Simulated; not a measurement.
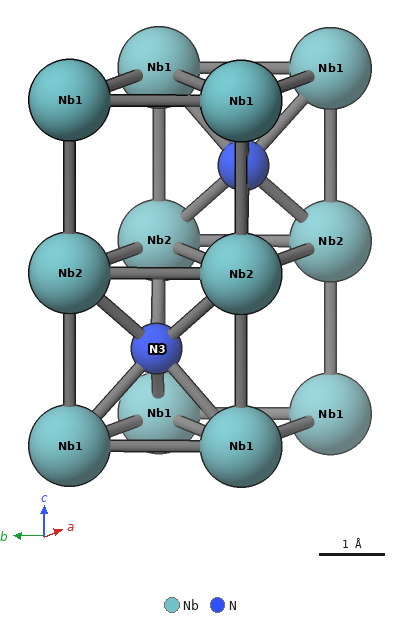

Fig. 1: The input geometry (ball-and-stick view of the cell of the calculation, seen at an oblique angle; atoms are numbered from 1 in the order of the input). Near neighbours in the crystal (not all of them lie inside the picture): Nb has 6 N at 2.07 Å and 8 Nb at 2.67 to 2.76 Å; N has 6 Nb at 2.07 Å.

# Single-point calculation, with input and output: NbN

The run: single-point calculation of NbN (P6₃/mmc, 4 atoms in the cell). Method and program: DFT, PBE, all-electron LAPW, scalar-relativistic, no spin polarisation.

It belongs to a series of runs on one base structure; here: NiAs relaxed under pressure, LAPW. Figures and captions count atoms from 1; the log counts them from 0 in places.

### What the program printed
```
Nb: projections on atomic orbitals take those of the free atom 1s2 2s2 2p6 3s2 3p6 3d10 4s2 4p6 4d4 5s1, of charge +0.00 (hamiltonian.pseudopotentials.projection_atoms)
N: projections on atomic orbitals take those of the free atom 1s2 2s2 2p3, of charge +0.00 (hamiltonian.pseudopotentials.projection_atoms)
LAPW: plane waves up to 10.008 Å⁻¹, error target 5.0e-4 eV per atom; small_component_spin mean_spin; N in spheres of 0.942 Å, 7 of its electrons in bands, Dirac shells []; Nb in spheres of 1.125 Å, 31 of its electrons in bands, Dirac shells [] (how accurate: hamiltonian.pseudopotentials.lapw.basis_error, Limitations)
Engine: dft, aarch64-unknown-linux-gnu
Pseudopotentials: kind: all_electron
Pseudopotential: Nb, LAPW, valence charge 31, lapw/all_electron/scalar/gaussian/Nb, Koelling and Harmon's equation, gaussian nucleus
Pseudopotential: N, LAPW, valence charge 7, lapw/all_electron/scalar/gaussian/N, Koelling and Harmon's equation, gaussian nucleus
Functional definition: PBE
  parameter kappa = 0.804
  parameter beta = 0.06672455060314922
  exchange = pbe_x(kappa = kappa, mu = beta*pi^2/3)
  correlation = pbe_c(beta = beta)
Crystal: 4 atoms, lattice volume = 33.965 Å³
Basis set: ecut = 381.64543680281884 eV, 587 PW (Γ), exchange–correlation at level 2
Bands: 46, of which v1, the nominal top of the filled ones, is band 38 counted from 1 (37 counted from 0)
Symmetry: 24 space group operations
Space group: P63/mmc (ITA 194), of the structure as read, at distance tolerance 3.2e-5 Å
k-points: 64 of 726
Non-local potential: Nb, projectors of the file, none
Non-local potential: N, projectors of the file, none
Initial density: superposition of atomic densities (chi_scale 0.1, normalization cell, long waves kept (reshape's long-wave potential 0.00 eV rms))
Initial wavefunctions: plane waves of lowest kinetic energy (no species holds an atomic orbital)
Functional: x = pbe(κ = 0.804, μ = 0.2195149727645171), c = pbe(β = 0.06672455060314922)
iter 1 solved again at ethr=1.66e-2 eV; its pass at ethr=1.00e-1 eV (dr2=1.26e1 eV) is discarded
SCF iter   1: F=—  HF=-210878.467681 eV  |F-HF|=—  |Δ(HF+E_count)|=         —  Δρ=1.85e-1  dr2=1.26e1  ethr=1.66e-2  ⟨swp⟩=2.0  Hψ=20039  notcnv=0
preconditioner: auto → Kerker (q_TF=auto, 3.120 Å⁻¹)  [metal: Δε(μ)=0.046 eV  Ē_g=21.899 eV  σ=0.100 eV  W_gap=0.11  n_scr=22 (ndim 8)  ℏωp=36.0 eV  f_vac=0.000  D(μ)=1.67/eV (n_scr^D=22)]
iter 2 solved again at ethr=4.57e-4 eV; its pass at ethr=1.66e-2 eV (dr2=3.47e-1 eV) is discarded
SCF iter   2: F=—  HF=-210872.587268 eV  |F-HF|=—  |Δ(HF+E_count)|=    5.88e0  Δρ=3.25e-2  dr2=3.46e-1  ethr=4.57e-4  ⟨swp⟩=2.0  Hψ=14593  notcnv=0
SCF iter   3: F=—  HF=-210872.565945 eV  |F-HF|=—  |Δ(HF+E_count)|=         —  Δρ=4.14e-2  dr2=7.20e-1  ethr=4.56e-4  ⟨swp⟩=2.1  Hψ=9319  notcnv=0
the basis was enlarged: its passes take 415.7 KiB over the memory plan, 1 of 1 planned eigensolver slots
SCF iter   4: F=—  HF=-210872.490640 eV  |F-HF|=—  |Δ(HF+E_count)|=   7.53e-2  Δρ=6.31e-3  dr2=5.40e-3  ethr=4.56e-4  ⟨swp⟩=2.1  Hψ=8802  notcnv=0
SCF iter   5: F=—  HF=-210872.482986 eV  |F-HF|=—  |Δ(HF+E_count)|=   7.65e-3  Δρ=2.44e-3  dr2=1.38e-3  ethr=7.10e-6  ⟨swp⟩=2.7  Hψ=9050  notcnv=0
SCF iter   6: F=—  HF=-210872.480843 eV  |F-HF|=—  |Δ(HF+E_count)|=   2.14e-3  Δρ=1.11e-3  dr2=5.30e-4  ethr=1.81e-6  ⟨swp⟩=3.0  Hψ=9076  notcnv=0
SCF iter   7: F=—  HF=-210872.480731 eV  |F-HF|=—  |Δ(HF+E_count)|=   1.12e-4  Δρ=2.79e-4  dr2=2.12e-5  ethr=6.98e-7  ⟨swp⟩=2.0  Hψ=8940  notcnv=0
SCF iter   8: F=—  HF=-210872.480724 eV  |F-HF|=—  |Δ(HF+E_count)|=   7.47e-6  Δρ=6.96e-5  dr2=1.65e-6  ethr=2.79e-8  ⟨swp⟩=2.0  Hψ=8934  notcnv=0
SCF iter   9: F=—  HF=-210872.480723 eV  |F-HF|=—  |Δ(HF+E_count)|=   3.52e-7  Δρ=2.27e-5  dr2=1.67e-7  ethr=2.17e-9  ⟨swp⟩=2.1  Hψ=8963  notcnv=0
SCF iter  10: F=-210872.480723 eV  HF=-210872.480723 eV  |F-HF|=2.73e-8  |Δ(HF+E_count)|=   5.15e-8  Δρ=6.42e-6  dr2=1.62e-8  ethr=2.20e-10  ⟨swp⟩=2.7  Hψ=9018  notcnv=0
SCF 1 converged in 10 iterations: F = -210872.480723 eV  dr2 = 1.62e-8
```

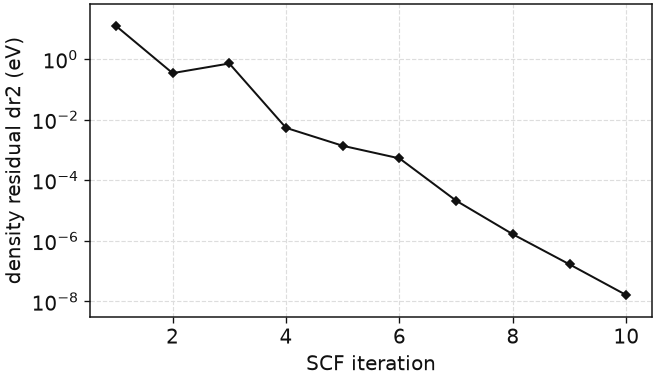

Fig. 2: Convergence of the self-consistent field: density residual dr2 against the SCF iteration. The residual comes down, with one marked jump up, by a factor of about 2, at step 3.

```
SCF converged after 10 iterations
Free energy (F): -210872.480723 eV
Harris-Foulkes:  -210872.480723 eV  (|F-HF|=2.73e-8)
Internal energy: -210872.449726 eV  (E = F + TS)
E sigma→0 (E₀):  -210872.465224 eV
Entropy (-TS):   -0.030998 eV (-7.749 meV/atom)
Fermi energy:    27.151684 eV
--- Per-component energies (eV) ---
  E_band       = -9867.192621
  E_kinetic    = 218135.801278
  E_xc         = -6872.941955
  E_electrostatic = -422135.309049  (all electrons and nuclei)
  E_smearing   = -0.030998  (= −TS)
  E_closure    = 0.000000  (closes the sum)
  E_atoms      = -210834.581276  (free atoms, spherical and without spin; not in F)
  Σ components = -210872.480723   (vs F -210872.480723, Δ=0.00e0)
  Basis errors (estimates in eV, not in F): energy 2.0e-4 per atom: plane waves 1.8e-4 (9.6e-5 summed), levels above the bands 6.6e-36, relativity 1.8e-8, radial functions 2.4e-5, core shells 6.5e-12; eigenvalues (radial functions only) 1.4e-6; not estimated: angular momenta, meshes, grids; target (lapw.basis_error) 5.0e-4; muffin-tin radii N 0.942 Å, Nb 1.125 Å
--- Forces (eV/Å), atoms counted from 1 ---
  atom   1  Nb    -0.00000000    -0.00000000    -0.00000000
  atom   2  Nb    -0.00000000     0.00000000     0.00000000
  atom   3  N      0.00000000     0.00000000     0.00000000
  atom   4  N     -0.00000000    -0.00000000    -0.00000000
  max |Σ_I F_I| component: 4.63e-17 eV/Å
--- Stress (GPa, compression-positive) ---
      130.104318       0.000000      -0.000000
        0.000000     130.104318       0.000000
       -0.000000       0.000000     130.046953
  P = ⅓ Tr σ = 130.0852 GPa (1300.852 kbar)
--- Band table (eV; the first three rows and the last of 64) ---
  k-point 0: bands = ["-407.4425", "-407.4425", "-349.4982", "-349.4982", "-315.3348", "-315.3348", "-315.3348", "-315.3348", "-315.3105", "-315.3105", "-164.9228", "-164.9228", "-164.9228", "-164.9228", "-164.9017", "-164.9017", "-164.9017", "-164.9017", "-164.8893", "-164.8892", "-28.1228", "-27.9134", "-5.6410", "-3.6803", "-2.9525", "-2.9525", "-2.7965", "-2.7965", "9.4043", "12.8088", "18.6209", "21.7760", "21.7760", "22.1829", "23.9117", "25.4207", "25.4207", "26.6381", "26.6381", "27.7629", "27.7629", "29.8131", "31.7326", "31.7326", "34.5530", "34.5530"]
  k-point 1: bands = ["-407.4425", "-407.4425", "-349.4982", "-349.4982", "-315.3348", "-315.3348", "-315.3348", "-315.3348", "-315.3105", "-315.3105", "-164.9228", "-164.9228", "-164.9228", "-164.9228", "-164.9017", "-164.9017", "-164.9017", "-164.9017", "-164.8893", "-164.8893", "-28.1091", "-27.9278", "-5.5264", "-3.8334", "-2.9422", "-2.9422", "-2.8071", "-2.8071", "9.6226", "12.5368", "18.9044", "21.9086", "21.9086", "21.9461", "24.1925", "24.7292", "24.7292", "27.3200", "27.3200", "27.8560", "27.8560", "29.1579", "31.6599", "31.6599", "34.2014", "34.2014"]
  k-point 2: bands = ["-407.4425", "-407.4425", "-349.4982", "-349.4982", "-315.3348", "-315.3348", "-315.3348", "-315.3348", "-315.3105", "-315.3105", "-164.9228", "-164.9228", "-164.9228", "-164.9228", "-164.9017", "-164.9017", "-164.9017", "-164.9017", "-164.8893", "-164.8893", "-28.0714", "-27.9668", "-5.2034", "-4.2317", "-2.9140", "-2.9140", "-2.8360", "-2.8360", "10.2116", "11.8592", "19.6109", "21.3258", "22.2995", "22.2995", "23.7630", "23.7630", "24.9910", "27.7308", "28.0921", "28.0921", "28.0978", "28.0978", "31.7068", "31.7068", "33.3207", "33.3207"]
  k-point 63: bands = ["-407.4425", "-407.4425", "-349.4982", "-349.4982", "-315.3348", "-315.3348", "-315.3348", "-315.3348", "-315.3105", "-315.3105", "-164.9228", "-164.9228", "-164.9228", "-164.9228", "-164.9017", "-164.9017", "-164.9017", "-164.9017", "-164.8892", "-164.8892", "-27.4511", "-27.4511", "-5.0753", "-5.0753", "-4.5418", "-4.5418", "-3.8940", "-3.8940", "11.7343", "11.7343", "18.7277", "18.7277", "21.3261", "21.3261", "22.1593", "22.1593", "26.6854", "26.6854", "30.2602", "30.2602", "31.4685", "31.4685", "32.3676", "32.3676", "37.3657", "37.3657"]
--- Löwdin populations: 4 sites ---
  site symbol       q [e]
     0     Nb     40.3891
     1     Nb     40.3891
     2      N      7.5580
     3      N      7.5580
  spilling = 0.001102 (of n_electrons = 96.000000)
```

### File populations.tsv
```
# site	symbol	l	j	q
# orbitals = lowdin
# n_electrons = 96.000000
# spilling = 0.001102
# projection_atom_Nb: 1s2 2s2 2p6 3s2 3p6 3d10 4s2 4p6 4d4 5s1
# projection_atom_N: 1s2 2s2 2p3
0	Nb	0_1S	-	1.999992
0	Nb	0_2S	-	1.999645
0	Nb	0_3S	-	1.993781
0	Nb	0_4S	-	1.896458
0	Nb	0_5S	-	0.412200
0	Nb	1_2P	-	5.999999
0	Nb	1_3P	-	5.999759
0	Nb	1_4P	-	5.970557
0	Nb	2_3D	-	9.999912
0	Nb	2_4D	-	4.116761
1	Nb	0_1S	-	1.999992
1	Nb	0_2S	-	1.999645
1	Nb	0_3S	-	1.993781
1	Nb	0_4S	-	1.896458
1	Nb	0_5S	-	0.412200
1	Nb	1_2P	-	5.999999
1	Nb	1_3P	-	5.999759
1	Nb	1_4P	-	5.970557
1	Nb	2_3D	-	9.999912
1	Nb	2_4D	-	4.116761
2	N	0_1S	-	1.994377
2	N	0_2S	-	1.419320
2	N	1_2P	-	4.144324
3	N	0_1S	-	1.994377
3	N	0_2S	-	1.419320
3	N	1_2P	-	4.144324
```

This output came from the following input.

### Input file
```yaml
crystal:
  lattice:
    - [2.6677725489, 0.0, 0.0]
    - [-1.3338862744, 2.3103587989, 0.0]
    - [0.0, 0.0, 5.5106233206]
  atoms:
    - { symbol: Nb, position: [0.0, 0.0, 0.0] }
    - { symbol: Nb, position: [0.0, 0.0, 0.5] }
    - { symbol: "N", position: [0.3333333333, 0.6666666667, 0.25] }
    - { symbol: "N", position: [0.6666666667, 0.3333333333, 0.75] }
kpoints:
  mp_grid: { grid: [11, 11, 6] }
scf:
  occupations: { method: fermi_dirac, width: 0.1 }
hamiltonian:
  xc: pbe
  pseudopotentials: { kind: all_electron, lapw: { basis_error: 0.0005 } }
output:
  forces: true
  stress: true
  eigenvalues: true
  populations: true
```

Command:
```bash
dft run input.yaml --threads 1 --pin off --max-ram 3584MiB --backend cpu --events-out ev --progress --plain --runs-dir out
```

### Summary

- outcome: converged
- space group (tolerance 0.01 Å): P6₃/mmc (194)
- electrons in bands (core shells apart): 76
- free energy: −210872.4807 eV
- Fermi energy: 27.152 eV
- pressure: 130.09 GPa
- largest force (length of the vector): under 0.001 eV/Å
- hardware: 1 thread of Arm Neoverse V2, 24 GiB of memory available, shared host
- wall time: 53 s
- peak memory: 0.57 GiB

The cell is under a pressure of 130 GPa at this level, so it is not at its equilibrium volume.
